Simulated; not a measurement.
**Run report: Sr₁₂H₂C, molecular dynamics (part 1 of 4)**

Sr₁₂H₂C (slab, 15 atoms in the cell), computed with DFT PBEsol, scalar-relativistic, plane waves, PAW, no spin polarisation.

The input holds or restrains some coordinates. It belongs to a series of runs on one base structure; here: dynamics from the start. Figures and captions count atoms from 1; the log counts them from 0 in places.

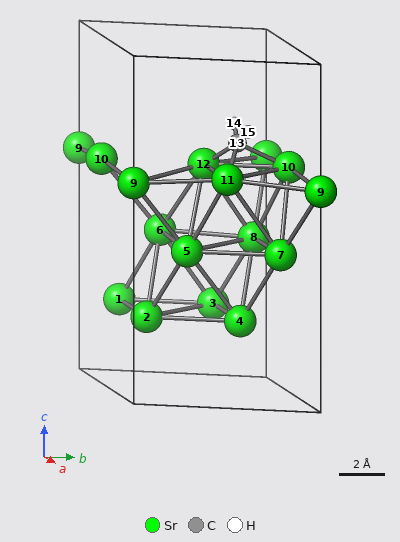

**Figure 1.** The input geometry (ball-and-stick view of the cell of the calculation, with the vacuum cut short, seen slightly off an axis; atoms are numbered from 1 in the order of the input). Near neighbours in the crystal (not all of them lie inside the picture): Sr has 9 Sr at 4.07 to 4.37 Å; Sr has 12 Sr at 4.07 to 4.34 Å; Sr has 1 C at 2.48 to 2.69 Å and 7 Sr at 3.79 to 4.37 Å; C has 2 H at 1.13 Å and 3 Sr at 2.48 to 2.69 Å; H has 1 C at 1.13 Å.

## Summary

```csv
quantity,value
outcome,finished
mean temperature over the second half,748 K
trajectory,"70 steps, 35 fs"
ensemble,nvt_langevin
temperature in the input,900.0 K
time step,0.5 fs
electrons treated,126
potential energy (free energy of the electrons) (last step),−42181.5789 eV
Fermi energy (last step),1.511 eV
"largest force (length of the vector) (last step), held atoms and coordinates included",4.180 eV/Å
hardware,"2 threads of Arm Neoverse V1, 24 GiB of memory available, shared host"
wall time,12 min (CPU time 24 min)
peak memory,1.7 GiB
```

## Remarks

So short a trajectory is not equilibrated.

## Input
```yaml
crystal:
  lattice:
    - [8.598418, 0.0, 0.0]
    - [4.299209, 7.446449, 0.0]
    - [0.0, 0.0, 20.020579]
  atoms:
    - { symbol: Sr, position: [0.1666667, 0.1666667, 0.0499486] }
    - { symbol: Sr, position: [0.6666667, 0.1666667, 0.0499486] }
    - { symbol: Sr, position: [0.1666667, 0.6666667, 0.0499486] }
    - { symbol: Sr, position: [0.6666667, 0.6666667, 0.0499486] }
    - { symbol: Sr, position: [-0.16720984, 0.33470776, 0.21531832] }
    - { symbol: Sr, position: [0.33266731, 0.33527153, 0.22438169] }
    - { symbol: Sr, position: [-0.16904892, 0.83438932, 0.216498] }
    - { symbol: Sr, position: [0.33425698, 0.83460173, 0.21641941] }
    - { symbol: Sr, position: [-0.00134516, 0.00037777, 0.37720355] }
    - { symbol: Sr, position: [0.51313386, -0.02961225, 0.39301244] }
    - { symbol: Sr, position: [-0.03607606, 0.5120892, 0.39209582] }
    - { symbol: Sr, position: [0.52259345, 0.51356413, 0.39215241] }
    - { symbol: C, position: [0.67439707, 0.64918515, 0.4546925] }
    - { symbol: H, position: [0.5676674, 0.66367621, 0.49098611] }
    - { symbol: H, position: [0.76066765, 0.68167275, 0.48784308] }
basis:
  ecutwfc: 420.0
kpoints:
  mp_grid: { grid: [2, 2, 1] }
hamiltonian:
  xc: pbesol
scf:
  occupations: { method: fermi_dirac, width: 0.05 }
  lower_state_search: "off"
md:
  timestep: 0.5
  n_steps: 70
  ensemble: nvt_langevin
  temperature: 900.0
  initial_velocities: maxwell_boltzmann
  seed: 443924
  friction: 0.02
  constraints: [{ sites: [0, 1, 2, 3] }]
```

Run as:
```bash
dft run input.yaml --threads 2 --pin off --max-ram 5120MiB --backend cpu --events-out ev --progress --plain --runs-dir out
```

## Log
```
Warning: md: disabling space-group detection — thermal motion breaks the input geometry's symmetry, so no spatial operation reduces the k-mesh or symmetrises the density; time reversal is kept, so that k and −k are solved as one point where they differ and the mesh holds both, and exact exchange and, on two spinor components, a DFT+U term hold to it where the run has them: on two components no moment then forms, and a state that bears one, which a typed moment (crystal.atoms[].spin; refused beside efield: under a hybrid functional) reaches, can lie lower, under hf by electronvolts; crystal.symmetry.detect: false (a key that needs symmetry detection or time reversal refuses this as the deck is read) with time_reversal: false beside it drops time reversal too
Engine: dft, aarch64-unknown-linux-gnu
Pseudopotentials: kind: paw
Pseudopotential: Sr, paw, valence charge 10, recommended cutoff 420 eV (normal), Sr.paw
Pseudopotential: C, paw, valence charge 4, recommended cutoff 420 eV (normal), C.paw
Pseudopotential: H, paw, valence charge 1, recommended cutoff 420 eV (normal), H.paw
Functional definition: PBEsol
  exchange = pbesol_x
  correlation = pbesol_c
Crystal: 15 atoms, lattice volume = 1281.871 Å³
Basis set: ecut = 420 eV, 25105 PW (Γ), exchange–correlation on 120×120×270 points (8 copies of the dense FFT grid, shifted against one another)
Bands: 78, of which v1, the nominal top of the filled ones, is band 63 counted from 1 (62 counted from 0)
Symmetry: 1 space group operations
k-points: 4
Non-local potential: Sr, projectors of the file, l = 0: 3, l = 1: 2, l = 2: 2
Non-local potential: C, projectors of the file, l = 0: 2, l = 1: 2, l = 2: 1
Non-local potential: H, projectors of the file, l = 0: 2, l = 1: 1
PAW form: soft (Blöchl's): semilocal exchange-correlation on the pseudo side does not see the compensation charge
PAW frozen core: Sr, regenerated for the run's functional, and the local potential with it (the file was generated under x = pbe(κ = 0.804, μ = 0.2195149727645171), c = pbe(β = 0.06672455060314922))
PAW frozen core: C, regenerated for the run's functional, and the local potential with it (the file was generated under x = pbe(κ = 0.804, μ = 0.2195149727645171), c = pbe(β = 0.06672455060314922))
PAW one-centre angular grid: Sr, 110 points (default); XC on 64 Gauss nodes
PAW one-centre angular grid: C, 110 points (default); XC on 64 Gauss nodes
PAW one-centre angular grid: H, 110 points (default); XC on 64 Gauss nodes
Initial density: superposition of atomic densities (neutral atoms: chi_scale 0, normalization atom), corrected by the library's trained network
Initial wavefunctions: pseudopotential atomic-orbital guess
Functional: x = pbesol(κ = 0.804, μ = 0.12345679012345678), c = pbesol(β = 0.046)
SCF iter   1: F=—  HF=-42182.104320 eV  |F-HF|=—  |Δ(HF+E_count)|=         —  Δρ=2.69e-3  dr2=1.35e0  ethr=1.77e-3  ⟨swp⟩=16.5  Hψ=2135  notcnv=0
preconditioner: auto → LDOS  [insulator: Δε(μ)=0.394 eV  Ē_g=2.395 eV  σ=0.050 eV  W_gap=0.71  n_scr=148 (ndim 8)  ℏωp=5.5 eV  f_vac=0.401  D(μ)=16.92/eV (n_scr^D=80)  ε∞_Penn≈6.3  β→1.0]
SCF iter   2: F=—  HF=-42182.066683 eV  |F-HF|=—  |Δ(HF+E_count)|=   3.76e-2  Δρ=3.44e-3  dr2=3.56e-1  ethr=1.07e-3  ⟨swp⟩=3.8  Hψ=513  notcnv=0
SCF iter   3: F=—  HF=-42182.017699 eV  |F-HF|=—  |Δ(HF+E_count)|=   4.90e-2  Δρ=1.41e-3  dr2=5.08e-2  ethr=2.83e-4  ⟨swp⟩=3.0  Hψ=584  notcnv=0
SCF iter   4: F=—  HF=-42182.008634 eV  |F-HF|=—  |Δ(HF+E_count)|=   9.07e-3  Δρ=2.70e-4  dr2=4.14e-3  ethr=4.03e-5  ⟨swp⟩=2.0  Hψ=370  notcnv=0
SCF iter   5: F=—  HF=-42182.008681 eV  |F-HF|=—  |Δ(HF+E_count)|=   4.68e-5  Δρ=1.11e-4  dr2=5.40e-4  ethr=3.28e-6  ⟨swp⟩=2.0  Hψ=370  notcnv=0
SCF iter   6: F=—  HF=-42182.008649 eV  |F-HF|=—  |Δ(HF+E_count)|=   3.19e-5  Δρ=4.76e-5  dr2=1.36e-4  ethr=4.28e-7  ⟨swp⟩=2.0  Hψ=406  notcnv=0
SCF iter   7: F=—  HF=-42182.008614 eV  |F-HF|=—  |Δ(HF+E_count)|=   3.43e-5  Δρ=2.22e-5  dr2=3.31e-5  ethr=1.08e-7  ⟨swp⟩=2.0  Hψ=378  notcnv=0
SCF iter   8: F=—  HF=-42182.008584 eV  |F-HF|=—  |Δ(HF+E_count)|=   3.06e-5  Δρ=9.74e-6  dr2=5.50e-6  ethr=2.62e-8  ⟨swp⟩=2.0  Hψ=407  notcnv=0
SCF iter   9: F=—  HF=-42182.008053 eV  |F-HF|=—  |Δ(HF+E_count)|=   5.31e-4  Δρ=3.56e-6  dr2=5.83e-7  ethr=4.36e-9  ⟨swp⟩=2.0  Hψ=389  notcnv=0
SCF iter  10: F=—  HF=-42182.008053 eV  |F-HF|=—  |Δ(HF+E_count)|=   1.23e-8  Δρ=1.31e-6  dr2=7.05e-8  ethr=4.63e-10  ⟨swp⟩=2.5  Hψ=441  notcnv=0
SCF iter  11: F=-42182.008053 eV  HF=-42182.008053 eV  |F-HF|=2.58e-9  |Δ(HF+E_count)|=   1.65e-8  Δρ=5.05e-7  dr2=7.76e-9  ethr=1.19e-11  ⟨swp⟩=7.0  Hψ=1305  notcnv=0
SCF 1 converged in 11 iterations: F = -42182.008053 eV  dr2 = 7.76e-9
  greatest PAW one-centre occupation: 0.988 electrons in one spin orbital (limit 2), on the Sr atom at site 8 (counted from 0), in its partial waves of l = 0
md step     0: t =     0.00 fs  T =   900.0 K  F+E_penalty+E_count = -42182.00805322 eV  E_kin = 1.279674 eV  (11 SCF iters)
Initial density: handed on by an earlier stage of this run
Initial wavefunctions: those handed on with the density
iter 1 solved again at ethr=9.27e-6 eV; its pass at ethr=3.10e-3 eV (dr2=1.17e-2 eV) is discarded
SCF iter   1: F=—  HF=-42181.996648 eV  |F-HF|=—  |Δ(HF+E_count)|=         —  Δρ=1.01e-3  dr2=1.25e-2  ethr=9.27e-6  ⟨swp⟩=2.5  Hψ=1512  notcnv=0
preconditioner: auto → LDOS  [insulator: Δε(μ)=0.261 eV  Ē_g=2.298 eV  σ=0.050 eV  W_gap=0.70  n_scr=148 (ndim 8)  ℏωp=5.5 eV  f_vac=0.404  D(μ)=16.65/eV (n_scr^D=80)  ε∞_Penn≈6.7  β→1.0]
SCF iter   2: F=—  HF=-42182.000615 eV  |F-HF|=—  |Δ(HF+E_count)|=   3.97e-3  Δρ=1.17e-3  dr2=3.24e-2  ethr=9.27e-6  ⟨swp⟩=3.8  Hψ=461  notcnv=0  recentre
SCF iter   3: F=—  HF=-42181.993972 eV  |F-HF|=—  |Δ(HF+E_count)|=   6.64e-3  Δρ=3.21e-4  dr2=1.60e-3  ethr=9.27e-6  ⟨swp⟩=3.0  Hψ=474  notcnv=0
SCF iter   4: F=—  HF=-42181.993640 eV  |F-HF|=—  |Δ(HF+E_count)|=   3.33e-4  Δρ=2.84e-5  dr2=1.49e-5  ethr=1.27e-6  ⟨swp⟩=3.0  Hψ=444  notcnv=0
SCF iter   5: F=—  HF=-42181.993050 eV  |F-HF|=—  |Δ(HF+E_count)|=   5.90e-4  Δρ=9.36e-6  dr2=1.01e-6  ethr=1.18e-8  ⟨swp⟩=2.8  Hψ=579  notcnv=0
SCF iter   6: F=—  HF=-42181.993050 eV  |F-HF|=—  |Δ(HF+E_count)|=   2.80e-7  Δρ=2.27e-6  dr2=1.64e-7  ethr=8.00e-10  ⟨swp⟩=2.2  Hψ=446  notcnv=0
SCF iter   7: F=—  HF=-42181.993050 eV  |F-HF|=—  |Δ(HF+E_count)|=  2.84e-10  Δρ=8.40e-7  dr2=3.13e-8  ethr=1.30e-10  ⟨swp⟩=2.0  Hψ=424  notcnv=0
SCF iter   8: F=-42181.993050 eV  HF=-42181.993050 eV  |F-HF|=9.72e-9  |Δ(HF+E_count)|=  1.31e-10  Δρ=4.95e-7  dr2=1.30e-8  ethr=1.19e-11  ⟨swp⟩=6.0  Hψ=1119  notcnv=0
SCF 2 converged in 8 iterations: F = -42181.993050 eV  dr2 = 1.30e-8
md step     1: t =     0.50 fs  T =   847.0 K  F+E_penalty+E_count = -42181.99305007 eV  E_kin = 1.204359 eV  (8 SCF iters)
[... from here on the SCF iterations and repeated set-up lines of each step are left out, up to the last step ...]
md step     2: t =     1.00 fs  T =   857.3 K  F+E_penalty+E_count = -42181.95552001 eV  E_kin = 1.218983 eV  (8 SCF iters)
md step     3: t =     1.50 fs  T =   781.0 K  F+E_penalty+E_count = -42181.90707170 eV  E_kin = 1.110486 eV  (8 SCF iters)
md step     4: t =     2.00 fs  T =   797.1 K  F+E_penalty+E_count = -42181.86020734 eV  E_kin = 1.133330 eV  (8 SCF iters)
md step     5: t =     2.50 fs  T =   803.9 K  F+E_penalty+E_count = -42181.82248133 eV  E_kin = 1.143072 eV  (5 SCF iters)
md step     6: t =     3.00 fs  T =   762.7 K  F+E_penalty+E_count = -42181.79637884 eV  E_kin = 1.084393 eV  (4 SCF iters)
md step     7: t =     3.50 fs  T =   742.4 K  F+E_penalty+E_count = -42181.78675948 eV  E_kin = 1.055636 eV  (5 SCF iters)
md step     8: t =     4.00 fs  T =   847.8 K  F+E_penalty+E_count = -42181.79796446 eV  E_kin = 1.205432 eV  (5 SCF iters)
md step     9: t =     4.50 fs  T =   902.3 K  F+E_penalty+E_count = -42181.82367722 eV  E_kin = 1.282881 eV  (4 SCF iters)
md step    10: t =     5.00 fs  T =   879.3 K  F+E_penalty+E_count = -42181.85771690 eV  E_kin = 1.250302 eV  (8 SCF iters)
md step    11: t =     5.50 fs  T =   844.3 K  F+E_penalty+E_count = -42181.89852178 eV  E_kin = 1.200493 eV  (5 SCF iters)
md step    12: t =     6.00 fs  T =   858.5 K  F+E_penalty+E_count = -42181.93448359 eV  E_kin = 1.220736 eV  (5 SCF iters)
md step    13: t =     6.50 fs  T =   912.2 K  F+E_penalty+E_count = -42181.95437738 eV  E_kin = 1.297007 eV  (4 SCF iters)
md step    14: t =     7.00 fs  T =   867.2 K  F+E_penalty+E_count = -42181.95003951 eV  E_kin = 1.232984 eV  (4 SCF iters)
md step    15: t =     7.50 fs  T =   793.9 K  F+E_penalty+E_count = -42181.91954944 eV  E_kin = 1.128783 eV  (4 SCF iters)
md step    16: t =     8.00 fs  T =   705.4 K  F+E_penalty+E_count = -42181.87094828 eV  E_kin = 1.002923 eV  (4 SCF iters)
md step    17: t =     8.50 fs  T =   658.2 K  F+E_penalty+E_count = -42181.82071817 eV  E_kin = 0.935820 eV  (6 SCF iters)
md step    18: t =     9.00 fs  T =   691.3 K  F+E_penalty+E_count = -42181.78535738 eV  E_kin = 0.982938 eV  (5 SCF iters)
md step    19: t =     9.50 fs  T =   665.5 K  F+E_penalty+E_count = -42181.78075592 eV  E_kin = 0.946304 eV  (5 SCF iters)
md step    20: t =    10.00 fs  T =   626.1 K  F+E_penalty+E_count = -42181.80495443 eV  E_kin = 0.890198 eV  (8 SCF iters)
md step    21: t =    10.50 fs  T =   718.6 K  F+E_penalty+E_count = -42181.84357024 eV  E_kin = 1.021783 eV  (5 SCF iters)
md step    22: t =    11.00 fs  T =   725.3 K  F+E_penalty+E_count = -42181.87871262 eV  E_kin = 1.031300 eV  (5 SCF iters)
md step    23: t =    11.50 fs  T =   756.1 K  F+E_penalty+E_count = -42181.89328297 eV  E_kin = 1.075109 eV  (5 SCF iters)
md step    24: t =    12.00 fs  T =   717.4 K  F+E_penalty+E_count = -42181.88116303 eV  E_kin = 1.020079 eV  (5 SCF iters)
md step    25: t =    12.50 fs  T =   731.3 K  F+E_penalty+E_count = -42181.85076855 eV  E_kin = 1.039789 eV  (5 SCF iters)
md step    26: t =    13.00 fs  T =   723.6 K  F+E_penalty+E_count = -42181.81393963 eV  E_kin = 1.028906 eV  (4 SCF iters)
md step    27: t =    13.50 fs  T =   707.5 K  F+E_penalty+E_count = -42181.77724692 eV  E_kin = 1.005931 eV  (5 SCF iters)
md step    28: t =    14.00 fs  T =   706.6 K  F+E_penalty+E_count = -42181.74124650 eV  E_kin = 1.004749 eV  (5 SCF iters)
md step    29: t =    14.50 fs  T =   700.4 K  F+E_penalty+E_count = -42181.71249351 eV  E_kin = 0.995836 eV  (4 SCF iters)
md step    30: t =    15.00 fs  T =   737.0 K  F+E_penalty+E_count = -42181.70002976 eV  E_kin = 1.047920 eV  (8 SCF iters)
md step    31: t =    15.50 fs  T =   768.4 K  F+E_penalty+E_count = -42181.70574688 eV  E_kin = 1.092533 eV  (5 SCF iters)
md step    32: t =    16.00 fs  T =   726.1 K  F+E_penalty+E_count = -42181.72450898 eV  E_kin = 1.032483 eV  (4 SCF iters)
md step    33: t =    16.50 fs  T =   735.3 K  F+E_penalty+E_count = -42181.75129642 eV  E_kin = 1.045471 eV  (5 SCF iters)
md step    34: t =    17.00 fs  T =   713.9 K  F+E_penalty+E_count = -42181.78378215 eV  E_kin = 1.015054 eV  (4 SCF iters)
md step    35: t =    17.50 fs  T =   734.2 K  F+E_penalty+E_count = -42181.81869250 eV  E_kin = 1.043866 eV  (5 SCF iters)
md step    36: t =    18.00 fs  T =   812.3 K  F+E_penalty+E_count = -42181.85069669 eV  E_kin = 1.154987 eV  (5 SCF iters)
md step    37: t =    18.50 fs  T =   851.2 K  F+E_penalty+E_count = -42181.86952530 eV  E_kin = 1.210323 eV  (4 SCF iters)
md step    38: t =    19.00 fs  T =   770.0 K  F+E_penalty+E_count = -42181.86293428 eV  E_kin = 1.094884 eV  (5 SCF iters)
md step    39: t =    19.50 fs  T =   771.8 K  F+E_penalty+E_count = -42181.83055327 eV  E_kin = 1.097342 eV  (4 SCF iters)
md step    40: t =    20.00 fs  T =   774.7 K  F+E_penalty+E_count = -42181.77466280 eV  E_kin = 1.101549 eV  (7 SCF iters)
md step    41: t =    20.50 fs  T =   756.7 K  F+E_penalty+E_count = -42181.70881579 eV  E_kin = 1.075888 eV  (5 SCF iters)
md step    42: t =    21.00 fs  T =   707.8 K  F+E_penalty+E_count = -42181.65842991 eV  E_kin = 1.006406 eV  (4 SCF iters)
md step    43: t =    21.50 fs  T =   660.2 K  F+E_penalty+E_count = -42181.64371614 eV  E_kin = 0.938782 eV  (5 SCF iters)
md step    44: t =    22.00 fs  T =   679.6 K  F+E_penalty+E_count = -42181.66828211 eV  E_kin = 0.966231 eV  (4 SCF iters)
md step    45: t =    22.50 fs  T =   705.3 K  F+E_penalty+E_count = -42181.71884938 eV  E_kin = 1.002876 eV  (4 SCF iters)
md step    46: t =    23.00 fs  T =   639.6 K  F+E_penalty+E_count = -42181.76818911 eV  E_kin = 0.909445 eV  (5 SCF iters)
md step    47: t =    23.50 fs  T =   716.3 K  F+E_penalty+E_count = -42181.80335093 eV  E_kin = 1.018479 eV  (5 SCF iters)
md step    48: t =    24.00 fs  T =   801.3 K  F+E_penalty+E_count = -42181.81853091 eV  E_kin = 1.139266 eV  (4 SCF iters)
md step    49: t =    24.50 fs  T =   814.4 K  F+E_penalty+E_count = -42181.80866441 eV  E_kin = 1.158004 eV  (4 SCF iters)
md step    50: t =    25.00 fs  T =   774.2 K  F+E_penalty+E_count = -42181.77451687 eV  E_kin = 1.100784 eV  (7 SCF iters)
md step    51: t =    25.50 fs  T =   747.8 K  F+E_penalty+E_count = -42181.72617917 eV  E_kin = 1.063322 eV  (5 SCF iters)
md step    52: t =    26.00 fs  T =   705.2 K  F+E_penalty+E_count = -42181.67643425 eV  E_kin = 1.002722 eV  (4 SCF iters)
md step    53: t =    26.50 fs  T =   704.7 K  F+E_penalty+E_count = -42181.63635235 eV  E_kin = 1.001978 eV  (5 SCF iters)
md step    54: t =    27.00 fs  T =   671.0 K  F+E_penalty+E_count = -42181.60878995 eV  E_kin = 0.954135 eV  (4 SCF iters)
md step    55: t =    27.50 fs  T =   657.7 K  F+E_penalty+E_count = -42181.58890143 eV  E_kin = 0.935198 eV  (4 SCF iters)
md step    56: t =    28.00 fs  T =   657.5 K  F+E_penalty+E_count = -42181.57944475 eV  E_kin = 0.934930 eV  (4 SCF iters)
md step    57: t =    28.50 fs  T =   665.7 K  F+E_penalty+E_count = -42181.58250357 eV  E_kin = 0.946542 eV  (4 SCF iters)
md step    58: t =    29.00 fs  T =   701.8 K  F+E_penalty+E_count = -42181.59910902 eV  E_kin = 0.997844 eV  (4 SCF iters)
md step    59: t =    29.50 fs  T =   714.6 K  F+E_penalty+E_count = -42181.63071392 eV  E_kin = 1.015993 eV  (4 SCF iters)
md step    60: t =    30.00 fs  T =   798.6 K  F+E_penalty+E_count = -42181.67282352 eV  E_kin = 1.135517 eV  (7 SCF iters)
md step    61: t =    30.50 fs  T =   843.3 K  F+E_penalty+E_count = -42181.71980678 eV  E_kin = 1.198993 eV  (5 SCF iters)
md step    62: t =    31.00 fs  T =   831.1 K  F+E_penalty+E_count = -42181.76416679 eV  E_kin = 1.181680 eV  (4 SCF iters)
md step    63: t =    31.50 fs  T =   865.9 K  F+E_penalty+E_count = -42181.79605819 eV  E_kin = 1.231137 eV  (5 SCF iters)
md step    64: t =    32.00 fs  T =   894.1 K  F+E_penalty+E_count = -42181.80140603 eV  E_kin = 1.271312 eV  (4 SCF iters)
md step    65: t =    32.50 fs  T =   825.5 K  F+E_penalty+E_count = -42181.77422282 eV  E_kin = 1.173720 eV  (5 SCF iters)
md step    66: t =    33.00 fs  T =   792.3 K  F+E_penalty+E_count = -42181.71803461 eV  E_kin = 1.126540 eV  (5 SCF iters)
md step    67: t =    33.50 fs  T =   751.4 K  F+E_penalty+E_count = -42181.64646349 eV  E_kin = 1.068319 eV  (5 SCF iters)
md step    68: t =    34.00 fs  T =   686.0 K  F+E_penalty+E_count = -42181.58636046 eV  E_kin = 0.975467 eV  (5 SCF iters)
SCF 70 converged in 5 iterations: F = -42181.561661 eV  dr2 = 1.01e-8
md step    69: t =    34.50 fs  T =   716.9 K  F+E_penalty+E_count = -42181.56166127 eV  E_kin = 1.019382 eV  (5 SCF iters)
iter 1 solved again at ethr=1.71e-6 eV; its pass at ethr=3.10e-3 eV (dr2=2.16e-3 eV) is discarded
SCF iter   1: F=—  HF=-42181.579805 eV  |F-HF|=—  |Δ(HF+E_count)|=         —  Δρ=4.88e-4  dr2=1.71e-3  ethr=1.71e-6  ⟨swp⟩=3.0  Hψ=1692  notcnv=0
preconditioner: auto → LDOS  [insulator: Δε(μ)=0.265 eV  Ē_g=2.289 eV  σ=0.050 eV  W_gap=0.67  n_scr=148 (ndim 8)  ℏωp=5.5 eV  f_vac=0.402  D(μ)=16.53/eV (n_scr^D=80)  ε∞_Penn≈6.8  β→1.0]
SCF iter   2: F=—  HF=-42181.580117 eV  |F-HF|=—  |Δ(HF+E_count)|=   3.11e-4  Δρ=3.66e-4  dr2=2.98e-3  ethr=1.36e-6  ⟨swp⟩=3.0  Hψ=430  notcnv=0
SCF iter   3: F=—  HF=-42181.579557 eV  |F-HF|=—  |Δ(HF+E_count)|=   5.59e-4  Δρ=1.24e-4  dr2=3.67e-4  ethr=1.36e-6  ⟨swp⟩=3.0  Hψ=418  notcnv=0
SCF iter   4: F=—  HF=-42181.579488 eV  |F-HF|=—  |Δ(HF+E_count)|=   6.89e-5  Δρ=2.46e-5  dr2=1.22e-5  ethr=2.91e-7  ⟨swp⟩=2.0  Hψ=370  notcnv=0
SCF iter   5: F=—  HF=-42181.578912 eV  |F-HF|=—  |Δ(HF+E_count)|=   5.77e-4  Δρ=3.84e-6  dr2=3.44e-7  ethr=9.65e-9  ⟨swp⟩=3.0  Hψ=419  notcnv=0
SCF iter   6: F=—  HF=-42181.578912 eV  |F-HF|=—  |Δ(HF+E_count)|=   2.97e-8  Δρ=9.14e-7  dr2=2.91e-8  ethr=2.73e-10  ⟨swp⟩=2.8  Hψ=494  notcnv=0
SCF iter   7: F=-42181.578912 eV  HF=-42181.578912 eV  |F-HF|=6.48e-9  |Δ(HF+E_count)|=   3.07e-9  Δρ=4.53e-7  dr2=9.53e-9  ethr=1.19e-11  ⟨swp⟩=6.0  Hψ=1123  notcnv=0
SCF 71 converged in 7 iterations: F = -42181.578912 eV  dr2 = 9.53e-9
md step    70: t =    35.00 fs  T =   716.6 K  F+E_penalty+E_count = -42181.57891153 eV  E_kin = 1.018869 eV  (7 SCF iters)
```

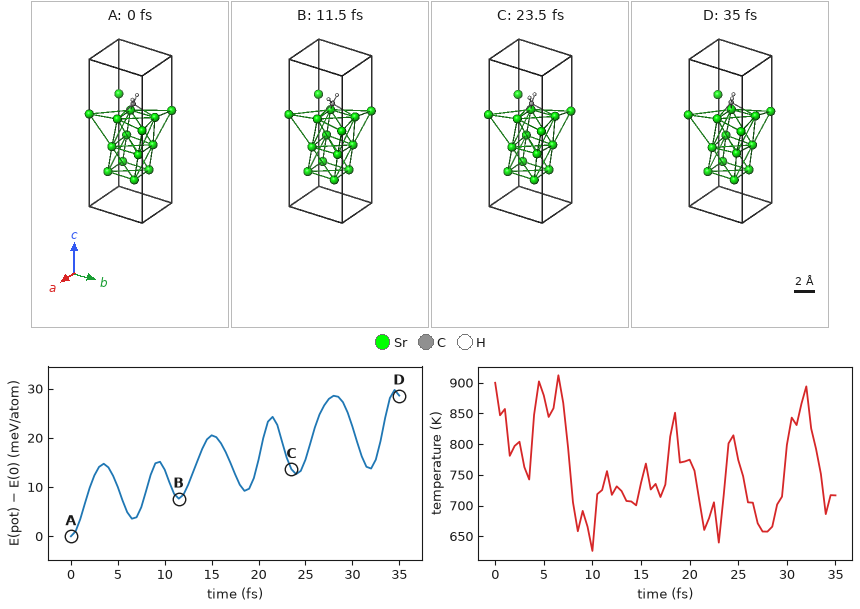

**Figure 2.** Frames of the molecular dynamics (ball-and-stick, simulation cell, with the vacuum cut short, seen slightly off an axis) above the curves, on which the letters mark them. The trajectory kept here has 71 frames over 35 fs. The temperature starts at 900 K, ranges from 626 to 912 K and averages 748 K over the second half. The potential energy ends 28.6 meV/atom above its first value. With the common drift removed, the root-mean-square displacement is 0.17 Å, and H14 has moved furthest (0.38 Å).
